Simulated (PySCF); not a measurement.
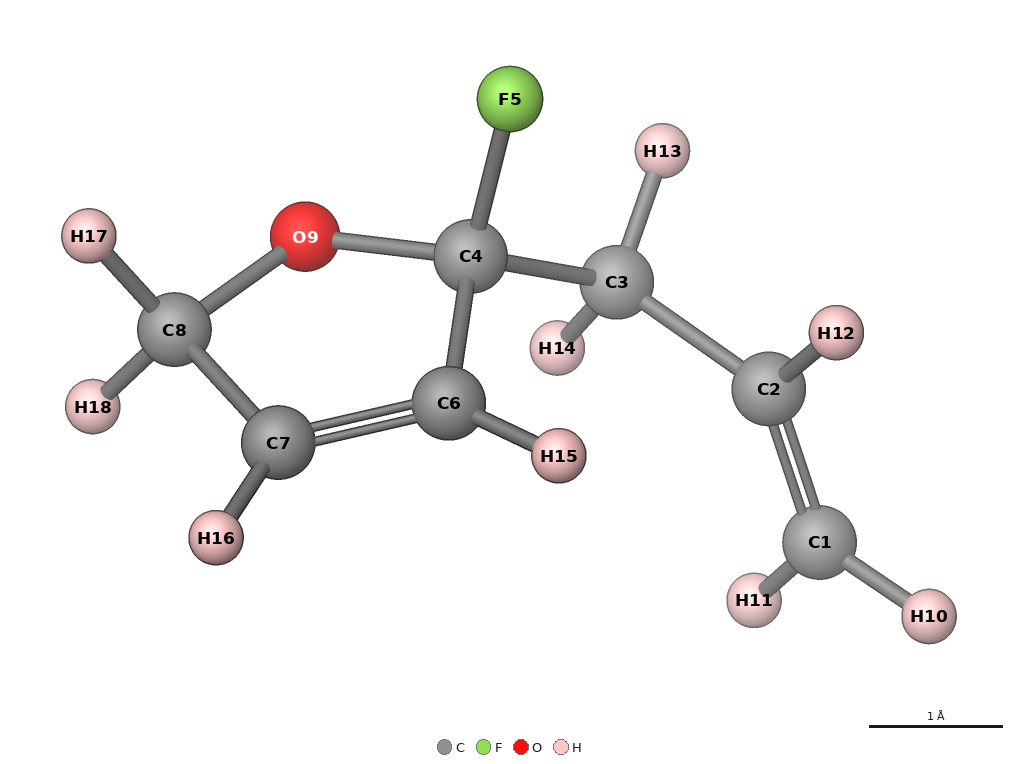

Orthographic view. Distant atoms are faded towards the background colour. Geometry: an image of a reaction path computed with GFN2-xTB, not a minimum.

Write a MOL file (V2000) with the atoms in numerical order, bonds sorted by atom number with the orders drawn, and coordinates in the frame of the picture: x right, y up, z towards the viewer, origin at the mean position.

```
C7H9FO
                    3D

 18 18  0  0  0  0  0  0  0  0999 V2000
    2.3700   -1.3000   -0.9100 C   0  0  0  0  0  0  0  0  0  0  0  0
    1.9900   -0.1400   -0.4000 C   0  0  0  0  0  0  0  0  0  0  0  0
    0.8400    0.6600   -0.9300 C   0  0  0  0  0  0  0  0  0  0  0  0
   -0.2600    0.8600    0.1200 C   0  0  2  0  0  0  0  0  0  0  0  0
    0.0400    2.0400    0.8300 F   0  0  0  0  0  0  0  0  0  0  0  0
   -0.4200   -0.2500    1.1300 C   0  0  0  0  0  0  0  0  0  0  0  0
   -1.7100   -0.5400    1.2300 C   0  0  0  0  0  0  0  0  0  0  0  0
   -2.4900    0.3100    0.2800 C   0  0  0  0  0  0  0  0  0  0  0  0
   -1.5100    1.0100   -0.4700 O   0  0  0  0  0  0  0  0  0  0  0  0
    3.1900   -1.8500   -0.5000 H   0  0  0  0  0  0  0  0  0  0  0  0
    1.8800   -1.7300   -1.7600 H   0  0  0  0  0  0  0  0  0  0  0  0
    2.5000    0.2800    0.4500 H   0  0  0  0  0  0  0  0  0  0  0  0
    1.1900    1.6500   -1.2400 H   0  0  0  0  0  0  0  0  0  0  0  0
    0.4000    0.1700   -1.8000 H   0  0  0  0  0  0  0  0  0  0  0  0
    0.4100   -0.6400    1.6900 H   0  0  0  0  0  0  0  0  0  0  0  0
   -2.1800   -1.2600    1.8800 H   0  0  0  0  0  0  0  0  0  0  0  0
   -3.1300    1.0100    0.8200 H   0  0  0  0  0  0  0  0  0  0  0  0
   -3.1000   -0.2700   -0.4100 H   0  0  0  0  0  0  0  0  0  0  0  0
  1  2  2  0
  1 10  1  0
  1 11  1  0
  2  3  1  0
  2 12  1  0
  3  4  1  0
  3 13  1  0
  3 14  1  0
  4  5  1  0
  4  6  1  0
  4  9  1  0
  6  7  2  0
  6 15  1  0
  7  8  1  0
  7 16  1  0
  8  9  1  0
  8 17  1  0
  8 18  1  0
M  END
```

Timing: the PBE0/pcSseg-1 NMR shielding run behind this (18 atoms in its input) needed 28 s of wall time on one thread (processor not recorded).
